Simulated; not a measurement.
## Ge4Si4S: geometry relaxation (part 1 of 3)

The run: geometry relaxation of Ge4Si4S (slab, 9 atoms in the cell). Method and program: DFT PBE+D3(BJ), scalar-relativistic, plane waves, PAW, PAW set soft_1, spin-polarised.

The input holds or restrains some coordinates. Figures and captions count atoms from 1; the log counts them from 0 in places.

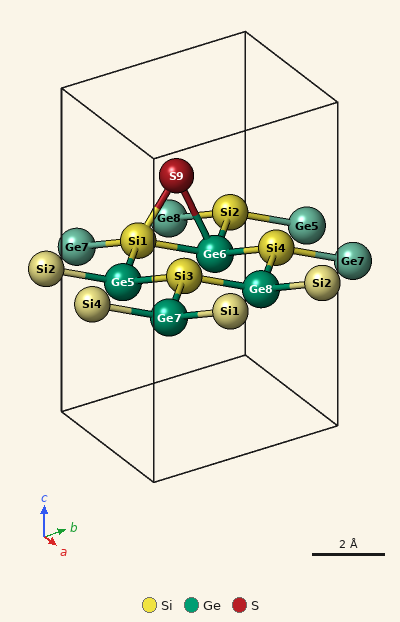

**Figure 1.** The starting structure (ball-and-stick view of the cell of the calculation, with the vacuum cut short, seen slightly off an axis; neighbours outside the cell are drawn fainter; atoms are numbered from 1 in the order of the input). Near neighbours in the crystal (not all of them lie inside the picture): Si has 3 Ge at 2.34 Å and 1 S at 2.10 Å; Si has 3 Ge at 2.34 Å; Ge has 3 Si at 2.34 Å; Ge has 1 S at 2.62 Å and 3 Si at 2.34 Å; S has 1 Ge at 2.62 Å and 1 Si at 2.10 Å.

Input file:
```yaml
crystal:
  lattice:
    - [7.8413045371, -1.0e-10, 0.0]
    - [-3.9206522685, 6.790768928, 0.0]
    - [0.0, 0.0, 16.0880080955]
  atoms:
    - { symbol: Si, position: [0.1666666667, 0.3333333333, 0.2851818614] }
    - { symbol: Si, position: [0.1666666667, 0.8333333333, 0.2851818614] }
    - { symbol: Si, position: [0.6666666667, 0.3333333333, 0.2851818614] }
    - { symbol: Si, position: [0.6666666667, 0.8333333333, 0.2851818614] }
    - { symbol: Ge, position: [0.3333333333, 0.1666666667, 0.248632396] }
    - { symbol: Ge, position: [0.3333333333, 0.6666666667, 0.248632396] }
    - { symbol: Ge, position: [0.8333333333, 0.1666666667, 0.248632396] }
    - { symbol: Ge, position: [0.8333333333, 0.6666666667, 0.248632396] }
    - { symbol: S, position: [0.25, 0.5, 0.3954428303], spin: 2.0 }
basis:
  ecutwfc: 420
kpoints:
  mp_grid: { grid: [6, 6, 1] }
hamiltonian:
  xc: pbe
  pseudopotentials: { kind: paw, paw: { folder: soft_1 } }
  dispersion: d3bj
scf:
  occupations: { method: gaussian, width: 0.1 }
output:
  forces: true
  eigenvalues: true
  populations: true
magnetization:
  spin_polarized: true
relax:
  adjacent_minimum: "off"
  f_tol: 0.025
  max_steps: 16
  constraints: [{ sites: [0, 1, 2, 3, 4, 5, 6, 7] }, { sites: [8], fix: xy }]
efield:
  axis: 3
  dipole_correction: true
  ramp_width: 0.04
```

Run on 2 threads of AMD EPYC (Zen 5), 32 GiB of memory available, shared host.

Launch command:
```bash
dft run input.yaml --threads 2 --pin off --max-ram 6144MiB --backend cpu --events-out ev --progress --plain --runs-dir out
```

Output:
```
Engine: dft, x86_64-unknown-linux-gnu
Pseudopotentials: kind: paw
Pseudopotential: Si, paw, valence charge 4, recommended cutoff 420 eV (normal), [file]
Pseudopotential: Ge, paw, valence charge 14, recommended cutoff 420 eV (normal), [file]
Pseudopotential: S, paw, valence charge 6, recommended cutoff 420 eV (normal), [file]
Functional definition: PBE
  parameter kappa = 0.804
  parameter beta = 0.06672455060314922
  exchange = pbe_x(kappa = kappa, mu = beta*pi^2/3)
  correlation = pbe_c(beta = beta)
Crystal: 9 atoms, lattice volume = 856.662 Å³
Basis set: ecut = 420 eV, 16715 PW (Γ), exchange–correlation on 108×108×216 points (8 copies of the dense FFT grid, shifted against one another)
Bands: 49, of which v1, the nominal top of the filled ones, is band 39 counted from 1 (38 counted from 0)
Symmetry: 2 space group operations
k-points: 13 of 36 (time reversal used)
Non-local potential: Si, projectors of the file, l = 0: 2, l = 1: 2, l = 2: 1
Non-local potential: Ge, projectors of the file, l = 0: 2, l = 1: 2, l = 2: 3, l = 3: 1
Non-local potential: S, projectors of the file, l = 0: 2, l = 1: 2, l = 2: 1
PAW form: soft (Blöchl's): semilocal exchange-correlation on the pseudo side does not see the compensation charge
PAW one-centre angular grid: Si, 110 points (default); XC on 64 Gauss nodes
PAW one-centre angular grid: Ge, 590 points (default); XC on 64 Gauss nodes
PAW one-centre angular grid: S, 110 points (default); XC on 64 Gauss nodes
Initial density: superposition of atomic densities (neutral atoms: chi_scale 0, normalization atom)
Starting moments: Σ|m| = 2 μB on 1 of 9 sites
Initial wavefunctions: pseudopotential atomic-orbital guess
Functional: x = pbe(κ = 0.804, μ = 0.2195149727645171), c = pbe(β = 0.06672455060314922)
SCF iter   1: F=—  HF=-20622.763661 eV  |F-HF|=—  |Δ(HF+E_count)|=         —  Δρ=1.42e-2 (↑1.08e-2 ↓1.42e-2)  dr2=3.93e0  dr2_m=5.47e-1  M=0.072 μB ∫|m|=0.583 μB  β_m=0.30  ethr=3.10e-3  p=-0.000 e·Å  D=-1.22e-6 V/Å  ΔV_dip=0.00 eV  dr2_dipole=8.48e-2  V_vac-E_F(+/−)=5.94/5.94 eV  ⟨swp⟩=13.5  Hψ=6887  notcnv=0
efield: sawtooth ramp at fractional position 0.8020 (placed from the atoms, in the widest stretch of the axis that holds none; the zero of the levels goes with the place), width 0.0400; the density the first Hamiltonian is built on has a dipole p = -0.000 e·Å; the dipole correction subtracts the counter field D = -1.22e-6 V/Å, which shifts the + side's vacuum level by +0.00 eV against the − side's; the planar-averaged density in the ramp window peaks in size at 1.3e-6 e/Å³
preconditioner: auto → LDOS  [metal: Δε(μ)=0.031 eV  Ē_g=7.395 eV  σ=0.100 eV  W_gap=0.17  n_scr=92 (ndim 8)  ℏωp=7.6 eV  f_vac=0.656  D(μ)=0.90/eV (n_scr^D=2)]
spin=Collinear: LDOS preconditioning applied to the charge; magnetization (m = ρ↑ − ρ↓) channel mixes plain (no charge-response kernel on spin).
SCF iter   2: F=—  HF=-20622.384204 eV  |F-HF|=—  |Δ(HF+E_count)|=   3.79e-1  Δρ=9.67e-3 (↑7.69e-3 ↓9.67e-3)  dr2=1.44e0  dr2_m=2.96e-1  M=0.053 μB ∫|m|=0.488 μB  β_m=0.30  ethr=3.10e-3  p=-0.077 e·Å  D=-1.63e-2 V/Å  ΔV_dip=0.26 eV  dr2_dipole=1.37e-2  V_vac-E_F(+/−)=5.63/5.37 eV  ⟨swp⟩=2.5  Hψ=1732  notcnv=0  defer=74  κ⁻¹=1.0e0(r=1)
SCF iter   3: F=—  HF=-20622.238686 eV  |F-HF|=—  |Δ(HF+E_count)|=   1.46e-1  Δρ=5.00e-3 (↑5.00e-3 ↓4.82e-3)  dr2=1.02e-1  dr2_m=1.61e-1  M=0.041 μB ∫|m|=0.421 μB  β_m=0.30  ethr=1.84e-3  p=-0.152 e·Å  D=-3.22e-2 V/Å  ΔV_dip=0.52 eV  dr2_dipole=7.90e-5  V_vac-E_F(+/−)=5.17/4.66 eV  ⟨swp⟩=3.0  Hψ=1994  notcnv=0  defer=74  κ⁻¹=2.4e-2(r=2)
SCF iter   4: F=—  HF=-20622.318431 eV  |F-HF|=—  |Δ(HF+E_count)|=   7.97e-2  Δρ=3.56e-3 (↑3.56e-3 ↓3.54e-3)  dr2=1.74e-2  dr2_m=9.31e-2  M=0.029 μB ∫|m|=0.346 μB  β_m=0.30  ethr=1.31e-4  p=-0.163 e·Å  D=-3.45e-2 V/Å  ΔV_dip=0.56 eV  dr2_dipole=3.80e-4  V_vac-E_F(+/−)=5.16/4.61 eV  ⟨swp⟩=2.1  Hψ=1777  notcnv=0  defer=74  κ⁻¹=8.0e-3(r=3)
SCF iter   5: F=—  HF=-20622.369734 eV  |F-HF|=—  |Δ(HF+E_count)|=   5.13e-2  Δρ=2.70e-3 (↑2.70e-3 ↓2.56e-3)  dr2=2.11e-3  dr2_m=5.36e-2  M=0.021 μB ∫|m|=0.291 μB  β_m=0.30  ethr=2.23e-5  p=-0.182 e·Å  D=-3.85e-2 V/Å  ΔV_dip=0.62 eV  dr2_dipole=2.83e-6  V_vac-E_F(+/−)=5.14/4.52 eV  ⟨swp⟩=2.0  Hψ=1691  notcnv=0  defer=74  κ⁻¹=7.7e-4(r=4)
SCF iter   6: F=—  HF=-20622.398583 eV  |F-HF|=—  |Δ(HF+E_count)|=   2.88e-2  Δρ=2.00e-3 (↑1.99e-3 ↓2.00e-3)  dr2=3.39e-4  dr2_m=3.12e-2  M=0.016 μB ∫|m|=0.246 μB  β_m=0.30  ethr=2.70e-6  p=-0.186 e·Å  D=-3.94e-2 V/Å  ΔV_dip=0.63 eV  dr2_dipole=3.55e-6  V_vac-E_F(+/−)=5.15/4.51 eV  ⟨swp⟩=2.1  Hψ=1698  notcnv=0  defer=74  κ⁻¹=1.3e-4(r=5)
SCF iter   7: F=—  HF=-20622.415096 eV  |F-HF|=—  |Δ(HF+E_count)|=   1.65e-2  Δρ=1.53e-3 (↑1.52e-3 ↓1.53e-3)  dr2=6.76e-5  dr2_m=1.84e-2  M=0.012 μB ∫|m|=0.209 μB  β_m=0.31  ethr=4.35e-7  p=-0.189 e·Å  D=-3.98e-2 V/Å  ΔV_dip=0.64 eV  dr2_dipole=8.95e-9  V_vac-E_F(+/−)=5.14/4.50 eV  ⟨swp⟩=3.0  Hψ=1952  notcnv=0  defer=74
Mixer restart at iter 7: flushing history
spin-set hold released at iteration 7 (site moments contracting): the magnetisation degrees of freedom join the quasi-Newton model from the next iteration; the mixer history was flushed
SCF iter   8: F=—  HF=-20622.425108 eV  |F-HF|=—  |Δ(HF+E_count)|=   1.00e-2  Δρ=1.17e-3 (↑1.15e-3 ↓1.17e-3)  dr2=4.26e-5  dr2_m=1.06e-2  M=0.009 μB ∫|m|=0.178 μB  β_m=0.65  ethr=2.00e-8  p=-0.188 e·Å  D=-3.98e-2 V/Å  ΔV_dip=0.64 eV  dr2_dipole=8.16e-7  V_vac-E_F(+/−)=5.14/4.50 eV  ⟨swp⟩=19.4  Hψ=8057  notcnv=0
density mixer auto → msr1: a metal under ldos (density of states about μ 0.45 of a free-electron gas's, 92 screened modes)
SCF iter   9: F=—  HF=-20622.439293 eV  |F-HF|=—  |Δ(HF+E_count)|=   1.42e-2  Δρ=1.18e-4 (↑1.18e-4 ↓9.60e-5)  dr2=5.28e-5  dr2_m=8.85e-5  M=0.000 μB ∫|m|=0.069 μB  β_m=0.82  ethr=5.47e-8  p=-0.191 e·Å  D=-4.03e-2 V/Å  ΔV_dip=0.65 eV  dr2_dipole=8.92e-6  V_vac-E_F(+/−)=5.14/4.50 eV  ⟨swp⟩=4.7  Hψ=3260  notcnv=0
SCF iter  10: F=—  HF=-20622.439525 eV  |F-HF|=—  |Δ(HF+E_count)|=   2.32e-4  Δρ=6.53e-5 (↑4.65e-5 ↓6.53e-5)  dr2=4.62e-5  dr2_m=2.31e-5  M=0.000 μB ∫|m|=0.051 μB  β_m=0.90  ethr=5.47e-8  p=-0.189 e·Å  D=-3.98e-2 V/Å  ΔV_dip=0.64 eV  dr2_dipole=7.81e-6  V_vac-E_F(+/−)=5.14/4.50 eV  ⟨swp⟩=3.0  Hψ=2615  notcnv=0
SCF iter  11: F=—  HF=-20622.439594 eV  |F-HF|=—  |Δ(HF+E_count)|=   6.89e-5  Δρ=2.99e-5 (↑2.99e-5 ↓2.70e-5)  dr2=1.16e-5  dr2_m=5.78e-6  M=0.000 μB ∫|m|=0.037 μB  β_m=0.93  ethr=2.00e-8  p=-0.190 e·Å  D=-4.01e-2 V/Å  ΔV_dip=0.65 eV  dr2_dipole=7.24e-7  V_vac-E_F(+/−)=5.14/4.50 eV  ⟨swp⟩=9.7  Hψ=6112  notcnv=0
SCF iter  12: F=—  HF=-20622.439617 eV  |F-HF|=—  |Δ(HF+E_count)|=   2.26e-5  Δρ=2.01e-5 (↑2.01e-5 ↓1.61e-5)  dr2=6.12e-6  dr2_m=2.26e-6  M=0.000 μB ∫|m|=0.026 μB  β_m=0.88  ethr=1.49e-8  p=-0.190 e·Å  D=-4.01e-2 V/Å  ΔV_dip=0.64 eV  dr2_dipole=4.93e-8  V_vac-E_F(+/−)=5.14/4.50 eV  ⟨swp⟩=8.6  Hψ=5452  notcnv=0
SCF iter  13: F=—  HF=-20622.439626 eV  |F-HF|=—  |Δ(HF+E_count)|=   9.05e-6  Δρ=1.35e-5 (↑1.12e-5 ↓1.35e-5)  dr2=8.48e-7  dr2_m=1.16e-6  M=0.000 μB ∫|m|=0.020 μB  β_m=0.94  ethr=7.84e-9  p=-0.190 e·Å  D=-4.00e-2 V/Å  ΔV_dip=0.64 eV  dr2_dipole=5.00e-8  V_vac-E_F(+/−)=5.14/4.50 eV  ⟨swp⟩=7.1  Hψ=4977  notcnv=0
SCF iter  14: F=—  HF=-20622.439634 eV  |F-HF|=—  |Δ(HF+E_count)|=   8.11e-6  Δρ=8.97e-6 (↑8.97e-6 ↓6.68e-6)  dr2=7.49e-7  dr2_m=4.38e-7  M=-0.000 μB ∫|m|=0.012 μB  β_m=0.97  ethr=1.09e-9  p=-0.190 e·Å  D=-4.01e-2 V/Å  ΔV_dip=0.64 eV  dr2_dipole=2.03e-8  V_vac-E_F(+/−)=5.14/4.50 eV  ⟨swp⟩=6.7  Hψ=4624  notcnv=0
SCF iter  15: F=—  HF=-20622.439638 eV  |F-HF|=—  |Δ(HF+E_count)|=   4.52e-6  Δρ=3.19e-6 (↑2.27e-6 ↓3.19e-6)  dr2=2.30e-7  dr2_m=4.20e-8  M=-0.000 μB ∫|m|=0.003 μB  β_m=0.85  ethr=9.60e-10  p=-0.190 e·Å  D=-4.01e-2 V/Å  ΔV_dip=0.64 eV  dr2_dipole=1.41e-9  V_vac-E_F(+/−)=5.14/4.50 eV  ⟨swp⟩=6.9  Hψ=4652  notcnv=0
SCF iter  16: F=-20622.439639 eV  HF=-20622.439639 eV  |F-HF|=4.01e-9  |Δ(HF+E_count)|=   3.67e-7  Δρ=1.19e-6 (↑1.19e-6 ↓8.85e-7)  dr2=2.73e-8  dr2_m=6.81e-9  M=-0.000 μB ∫|m|=0.001 μB  ethr=2.95e-10  p=-0.190 e·Å  D=-4.01e-2 V/Å  ΔV_dip=0.64 eV  dr2_dipole=8.67e-11  V_vac-E_F(+/−)=5.14/4.50 eV  ⟨swp⟩=5.8  Hψ=3815  notcnv=0
WARN: the starting moments were not kept: the SCF closed with an absolute magnetisation of 9.2e-4 μB, where they sum to 2 μB in size (1 site). That is at most 0.1 of that sum. Measured as dr2_m measures the in/out step, that magnetisation stands 2.6e-8 eV from none, at or under the dr2_threshold of 1.6e-5 eV: it is no larger than a step whose dr2_m would equal this threshold. The system may hold no moment; this SCF shows only that its start led to no more than that. To try another start: raise the starting moments (crystal.atoms[].spin, magnetization.per_species, magnetization.initial_magnetization, or on a non-collinear deck that types none of these the spinor_matrix: blocks that start its atoms; where the total moment is fixed, keep their sum and leave initial_magnetization as it is; typed ones take the place of any that the run laid by itself, positive ones on a crystal's lanthanoids without a Hubbard term where scf.initial_density.shell_occupations: [] is typed) or, if the notice of its spin-set hold's release reads "site moments contracting" or "site moments show no strong build", lengthen the hold (scf.mixing.spin_hold: { on: { confirm: 4 } }). Each may lead to a state that holds a moment. A second SCF, from the converged charge density, with the starting moments and any scf.initial_density.shell_occupations laid on it anew, would have followed, and was not run: the deck does not ask for one (magnetization.retry_lost_moments is false, the default). To let it run, set magnetization.retry_lost_moments: true and run the deck again, where that key's refused combinations let it; where memory then withholds it, that run's warning says so.
SCF 1 converged in 16 iterations: F = -20622.439639 eV  dr2 = 2.73e-8
  greatest PAW one-centre occupation: 0.998 electrons in one spin orbital (limit 2), on the Ge atom at site 5 (counted from 0), in its partial waves of l = 2
relax step   1: F+E_penalty+E_count = -20622.43963876 eV  Δ(F+E_penalty+E_count) = +0.000e0 eV  max|allowed force component| = 5.058e-1 eV/Å  Δτ_max = 0.0000 Å  (16 SCF iters, dr2 threshold 1.56e-5 eV, accepted)
Initial density: handed on by an earlier stage of this run
Starting moments: Σ|m| = 2 μB on 1 of 9 sites; this step starts from the density that it was given
Initial wavefunctions: those handed on with the density
iter 1 solved again at ethr=3.97e-6 eV; its pass at ethr=3.10e-3 eV (dr2=3.09e-3 eV) is discarded
```
